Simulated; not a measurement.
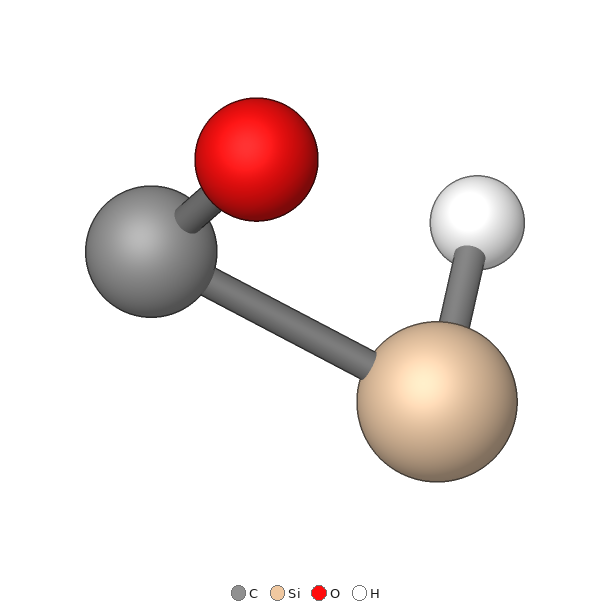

Charge 0, doublet. The computed structure is the end point of a PBE0-D4/def2-TZVP optimisation. No frequency run is at hand to confirm it as a minimum. Level of theory: UKS ωB97M-V/def2-TZVPP.

Question: Give the ⟨S²⟩ of the determinant at this level.

Answer: 0.759.

Run time: the wB97M-V/def2-TZVPP run behind this (4 atoms in its input) needed 7.5 s of wall time on 2 threads of Arm Neoverse V2. The host was shared, and the program was a development build.
